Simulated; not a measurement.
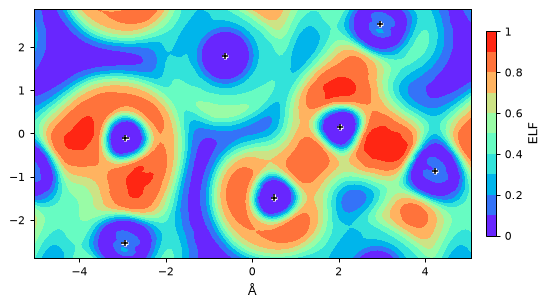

The ELF on a plane through atoms (crosses mark nuclei in the plane).

These are results of an electronic-structure code, DFT, r2SCAN+rVV10, plane waves, PAW, not measurements.

Candidates:
A. Al$_{2}$SbP$_{3}$, a = 9.41 Å, b = 4.80 Å, c = 6.16 Å, α = 90.00°, β = 124.67°, γ = 90.00°. Space group Cm; a cell that goes back to a database of computed crystals (as listed there, or changed since), not necessarily the ambient phase; started from the Ca2ZnGa3-8 prototype, which need not be the ambient phase.
B. Cu$_{2}$SiO$_{3}$, a = 3.55 Å, b = 3.55 Å, c = 5.57 Å, α = 90.00°, β = 90.00°, γ = 120.00°. Space group P-6m2; a cell that goes back to a database of computed crystals (as listed there, or changed since), not necessarily the ambient phase; started from the Ce2CuGe3-187 prototype, which need not be the ambient phase; computed without spin polarisation.

### Which system is this?

Candidate A: Al$_{2}$SbP$_{3}$ on the (010) plane of the conventional cell, which holds Al, Sb and P. P–P (2.24 Å): the ELF peaks at about 0.90 between the atoms.

Timing: of two timed runs behind this (r2SCAN+rVV10 single point; inputs of 6 atoms), the shorter took 8.7 s of wall time and the longer 20 s, on 2 threads of AMD EPYC 9R45 (Zen 5). The hosts were shared with other jobs. The program was a development build.
